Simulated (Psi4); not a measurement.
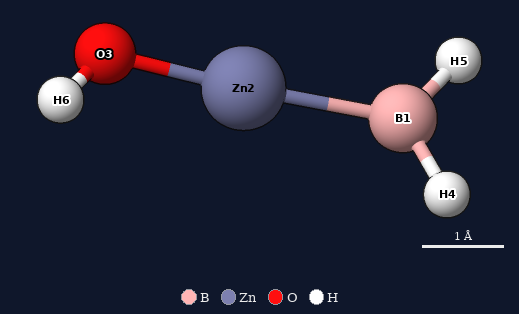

The structure (ball-and-stick view, seen at an oblique angle; atoms are numbered from 1 in the order of the input). Sticks mark near contacts. Bond lengths as drawn: B–H 1.20 Å, B–Zn 2.04 Å, H–O 0.96 Å and O–Zn 1.78 Å.

**Single-point calculation of ZnBH3O**

The run: single-point calculation of ZnBH3O, SMILES [BH2][Zn][OH]. Method and program: PBE0/aug-cc-pVDZ, RKS (Psi4 1.11).

The geometry comes from this level: PBE0-D4/def2-TZVP.

Input file (job.py):
```python
import psi4

psi4.set_memory(1600000000)
psi4.set_num_threads(1)
psi4.set_output_file('run.log', False)

m = psi4.geometry("""
0 1
B     -1.105600     0.409400    -0.906500
Zn     0.421100    -0.026500     0.368400
O      1.765400    -0.289800     1.510000
H     -1.663900    -0.437200    -1.543000
H     -1.498500     1.529200    -1.064800
H      2.081400    -1.185100     1.636000
units angstrom
symmetry c1
""")

psi4.set_options({
    'basis': 'aug-cc-pVDZ',
    'reference': 'rks',
    'scf_type': 'df',
    'guess': 'gwh',
})

result = psi4.energy('pbe0')
print(f'pbe0 energy: {result:.10f} Eh')
```

Command:
```bash
python job.py
```

Log:
```
h
    h
    h

    -----------------------------------------------------------------------

    Memory:     1.5 GiB
    Threads:    1
                ecpint, einsums, f̶o̶r̶t̶e̶, gauxc, gcp, g̶d̶m̶a̶, geometric, g̶p̶u̶_̶d̶f̶c̶c̶,
                i̶n̶t̶e̶g̶r̶a̶t̶o̶r̶x̶x̶, i̶p̶i̶, libefp, m̶d̶i̶, m̶p̶2̶d̶, m̶r̶c̶c̶, ooo,
                o̶p̶e̶n̶f̶e̶r̶m̶i̶o̶n̶p̶s̶i̶4̶, pcmsolver, p̶s̶i̶4̶f̶o̶c̶k̶c̶i̶, p̶s̶i̶x̶a̶s̶,
                p̶y̶e̶i̶n̶s̶u̶m̶s̶, r̶e̶s̶p̶, s̶i̶m̶i̶n̶t̶, s̶n̶s̶m̶p̶2̶,
                v̶2̶r̶d̶m̶_̶c̶a̶s̶s̶c̶f̶

   => Loading Basis Set <=

    Name: AUG-CC-PVDZ
    Role: ORBITAL
    Keyword: BASIS

         ---------------------------------------------------------
                                   SCF
                              RKS Reference
                        1 Threads,   1525 MiB Core
         ---------------------------------------------------------

  ==> Geometry <==

    Molecular point group: c1
    Full point group: C1

    Geometry (in Angstrom), charge = 0, multiplicity = 1:

       Center              X                  Y                   Z               Mass
    ------------   -----------------  -----------------  -----------------  -----------------
         B           -1.551513659966     0.429793060000    -1.297578270154    11.009305360000
         ZN          -0.024813659966    -0.006106940000    -0.022678270154    63.929142010000
         O            1.319486340034    -0.269406940000     1.118921729846    15.994914619570
         H           -2.109813659966    -0.416806940000    -1.934078270154     1.007825032230
         H           -1.944413659966     1.549593060000    -1.455878270154     1.007825032230
         H            1.635486340034    -1.164706940000     1.244921729846     1.007825032230

  Running in c1 symmetry.

  Rotational constants: A =      6.13414  B =      0.14551  C =      0.14213 [cm^-1]
  Rotational constants: A = 183896.76859  B =   4362.17352  C =   4261.09767 [MHz]
  Nuclear repulsion =  145.275220650262696

  Charge       = 0
  Multiplicity = 1
  Electrons    = 46
  Nalpha       = 23
  Nbeta        = 23

  ==> Algorithm <==

  SCF Algorithm Type is DF.
  DIIS enabled.
  MOM disabled.
  Fractional occupation disabled.
  Guess Type is GWH.
  Energy threshold   = 1.00e-06
  Density threshold  = 1.00e-06
  Integral threshold = 1.00e-12

  ==> Primary Basis <==

  Basis Set: AUG-CC-PVDZ
    Blend: AUG-CC-PVDZ
    Number of shells: 52
    Number of basis functions: 132
    Number of Cartesian functions: 146
    Spherical Harmonics?: true
    Max angular momentum: 3

  ==> DFT Potential <==

   => LibXC <=

    Version 7.1.2

   => Composite Functional: PBE0 <=

    PBE0 Hyb-GGA Exchange-Correlation Functional

    Deriv               =              1
    GGA                 =           TRUE
    Meta                =          FALSE

    Exchange Hybrid     =           TRUE
    MP2 Hybrid          =          FALSE

   => Exchange Functionals <=

    0.7500   Perdew, Burke & Ernzerhof

   => Exact (HF) Exchange <=

    0.2500               HF

   => Correlation Functionals <=

    1.0000   Perdew, Burke & Ernzerhof

   => LibXC Density Thresholds  <==

    XC_HYB_GGA_XC_PBEH:  1.00E-15

   => Molecular Quadrature <=

    Radial Scheme          =       TREUTLER
    Pruning Scheme         =           NONE
    Nuclear Scheme         =       TREUTLER

    Blocking Scheme        =         OCTREE
    BS radius alpha        =              1
    Pruning alpha          =              1
    Radial Points          =             75
    Spherical Points       =            302
    Total Points           =         132259
    Total Blocks           =           1059
    Max Points             =            256
    Max Functions          =            132
    Weights Tolerance      =       1.00E-15

   => Loading Basis Set <=

    Name: (AUG-CC-PVDZ AUX)
    Role: JKFIT
    Keyword: DF_BASIS_SCF

  ==> Integral Setup <==

  DFHelper Memory: AOs need 0.076 GiB; user supplied 0.668 GiB.
  SCF_SUBTYPE=INCORE selected. In-core MEM_DF algorithm will be used.
  Using in-core AOs.

  ==> MemDFJK: Density-Fitted J/K Matrices <==

    J tasked:                   Yes
    K tasked:                   Yes
    wK tasked:                   No
    Memory [MiB]:               684
    Algorithm:                 Core
    Schwarz Cutoff:           1E-12
    Mask sparsity (%):       0.6657
    Fitting Condition:        1E-10

   => Auxiliary Basis Set <=

  Basis Set: (AUG-CC-PVDZ AUX)
    Blend: AUG-CC-PVDZ-JKFIT + DEF2-UNIVERSAL-JKFIT
    Number of shells: 150
    Number of basis functions: 532
    Number of Cartesian functions: 684
    Spherical Harmonics?: true
    Max angular momentum: 6

  Cached 100.0% of DFT collocation blocks in 0.449 [GiB].

  Minimum eigenvalue in the overlap matrix is 1.3851093544E-04.
  Reciprocal condition number of the overlap matrix is 1.7764152551E-05.
    Using symmetric orthogonalization.

  ==> Pre-Iterations <==

  SCF Guess: Generalized Wolfsberg-Helmholtz applied to core Hamiltonian.

   -------------------------------------------------------
    Irrep   Nso     Nmo     Nalpha   Nbeta   Ndocc  Nsocc
   -------------------------------------------------------
     A        132     132      23      23      23       0
   -------------------------------------------------------
    Total     132     132      23      23      23       0
   -------------------------------------------------------

  ==> Iterations <==

                           Total Energy        Delta E     RMS |[F,P]|

   @DF-RKS iter   1: -1744.77323332062383   -1.74477e+03   1.41336e-01 ADIIS
   @DF-RKS iter   2: -1665.33384246986066    7.94394e+01   6.42346e-02 DIIS/ADIIS
   @DF-RKS iter   3: -1836.19186244801608   -1.70858e+02   8.84070e-02 DIIS/ADIIS
   @DF-RKS iter   4: -1877.13864965936887   -4.09468e+01   1.61414e-02 DIIS/ADIIS
   @DF-RKS iter   5: -1783.21549454544174    9.39232e+01   7.49814e-02 DIIS/ADIIS
   @DF-RKS iter   6: -1862.30459665491708   -7.90891e+01   2.95658e-02 DIIS/ADIIS
   @DF-RKS iter   7: -1877.84685864547532   -1.55423e+01   3.09944e-02 DIIS/ADIIS
   @DF-RKS iter   8: -1880.65937870010475   -2.81252e+00   6.35860e-03 DIIS/ADIIS
   @DF-RKS iter   9: -1880.87153701757779   -2.12158e-01   3.82112e-03 DIIS/ADIIS
   @DF-RKS iter  10: -1880.91221719896407   -4.06802e-02   2.22002e-03 DIIS/ADIIS
   @DF-RKS iter  11: -1880.92387475919077   -1.16576e-02   1.14202e-03 DIIS/ADIIS
   @DF-RKS iter  12: -1880.93020944858722   -6.33469e-03   3.31566e-04 DIIS/ADIIS
   @DF-RKS iter  13: -1880.93077912522290   -5.69677e-04   6.54127e-05 DIIS
   @DF-RKS iter  14: -1880.93082431904713   -4.51938e-05   1.61201e-05 DIIS
   @DF-RKS iter  15: -1880.93082618052381   -1.86148e-06   2.95993e-06 DIIS
   @DF-RKS iter  16: -1880.93082622426004   -4.37362e-08   6.86406e-07 DIIS
  Energy and wave function converged.

  ==> Post-Iterations <==

   Electrons on quadrature grid:
      Ntotal   =   46.0000043527 ; deviation = 4.353e-06

    Orbital Energies [Eh]
    ---------------------

    Doubly Occupied:

       1A   -347.601356     2A    -42.345603     3A    -37.286435
       4A    -37.286120     5A    -37.283203     6A    -19.189049
       7A     -6.817834     8A     -4.891976     9A     -3.267977
      10A     -3.267821    11A     -3.261697    12A     -0.970789
      13A     -0.555580    14A     -0.527562    15A     -0.523564
      16A     -0.523496    17A     -0.522719    18A     -0.507888
      19A     -0.438272    20A     -0.363945    21A     -0.330844
      22A     -0.296677    23A     -0.287952

    Virtual:

      24A     -0.096126    25A     -0.018183    26A     -0.003526
      27A      0.013738    28A      0.019503    29A      0.033605
      30A      0.043377    31A      0.045740    32A      0.048031
      33A      0.050232    34A      0.061807    35A      0.071108
      36A      0.071849    37A      0.094153    38A      0.111605
      39A      0.148862    40A      0.150638    41A      0.161336
      42A      0.166313    43A      0.174666    44A      0.175578
      45A      0.195232    46A      0.202173    47A      0.219501
      48A      0.219554    49A      0.231750    50A      0.241021
      51A      0.253557    52A      0.287450    53A      0.304196
      54A      0.311900    55A      0.350123    56A      0.357616
      57A      0.368611    58A      0.374162    59A      0.382656
      60A      0.418164    61A      0.437578    62A      0.462507
      63A      0.476694    64A      0.489094    65A      0.496772
      66A      0.525339    67A      0.545695    68A      0.572631
      69A      0.578857    70A      0.605444    71A      0.647167
      72A      0.687528    73A      0.755552    74A      0.768211
      75A      0.782333    76A      0.794520    77A      0.864002
      78A      0.876487    79A      0.876985    80A      0.916020
      81A      0.943443    82A      0.984730    83A      1.014452
      84A      1.042337    85A      1.124518    86A      1.151089
      87A      1.184037    88A      1.213281    89A      1.279973
      90A      1.295947    91A      1.351129    92A      1.379992
      93A      1.459732    94A      1.472393    95A      1.544856
      96A      1.654266    97A      1.671578    98A      1.685472
      99A      1.693368   100A      1.758760   101A      1.806259
     102A      1.813454   103A      1.870311   104A      1.978588
     105A      1.984292   106A      2.095889   107A      2.137720
     108A      2.178023   109A      2.278215   110A      2.312430
     111A      2.337829   112A      2.466171   113A      2.592730
     114A      2.735665   115A      3.306495   116A      3.348415
     117A      3.370157   118A      3.401274   119A      3.645601
     120A      3.804687   121A      3.813731   122A      3.892143
     123A      3.940178   124A      4.011549   125A      4.236713
     126A      6.576039   127A      6.579021   128A      6.637520
     129A      6.656473   130A      6.842129   131A      6.947568
     132A      7.119158

    Final Occupation by Irrep:
              A
    DOCC [    23 ]
    NA   [    23 ]
    NB   [    23 ]

  @DF-RKS Final Energy: -1880.93082622426004

   => Energetics <=

    Nuclear Repulsion Energy =            145.2752206502626962
    One-Electron Energy =               -2910.8723143900951982
    Two-Electron Energy =                 948.5325882722504502
    DFT Exchange-Correlation Energy =     -63.8663207566781352
    Empirical Dispersion Energy =           0.0000000000000000
    VV10 Nonlocal Energy =                  0.0000000000000000
    Total Energy =                      -1880.9308262242600449

Computation Completed

Properties will be evaluated at   0.000000,   0.000000,   0.000000 [a0]

Properties computed using the SCF density matrix

 Multipole Moments:

 ------------------------------------------------------------------------------------
     Multipole            Electronic (a.u.)      Nuclear  (a.u.)        Total (a.u.)
 ------------------------------------------------------------------------------------

 L = 1.  Multiply by 2.5417464519 to convert [e a0] to [Debye]
 Dipole X            :          0.2881258           -0.6894257           -0.4012999
 Dipole Y            :          0.0395098           -0.4184217           -0.3789119
 Dipole Z            :          0.2654486           -0.6838927           -0.4184441
 Magnitude           :                                                    0.6926119

 ------------------------------------------------------------------------------------

	total time  =          8 seconds =       0.13 minutes
```

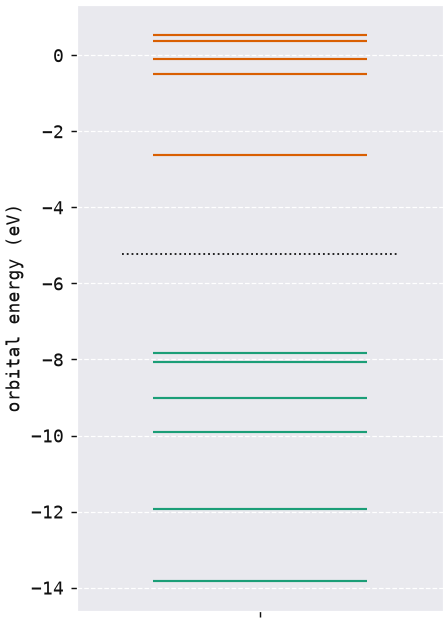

Orbital energies near the frontier; the dotted line parts filled from empty levels, and levels within 0.02 eV of each other stand side by side. Highest filled −7.84 eV, lowest empty −2.62 eV, 5.22 eV apart.

Key numbers:

| quantity | value |
| --- | --- |
| outcome | converged |
| total energy | −1880.930826 hartree |
| basis functions | 132 |
| HOMO | −7.84 eV |
| LUMO | −2.62 eV |
| dipole moment | 1.76 D |
| hardware | 1 thread of AMD EPYC (Zen 5), 16 GiB of memory available, shared host |
| wall time | 9.3 s |
| peak memory | 0.74 GiB |
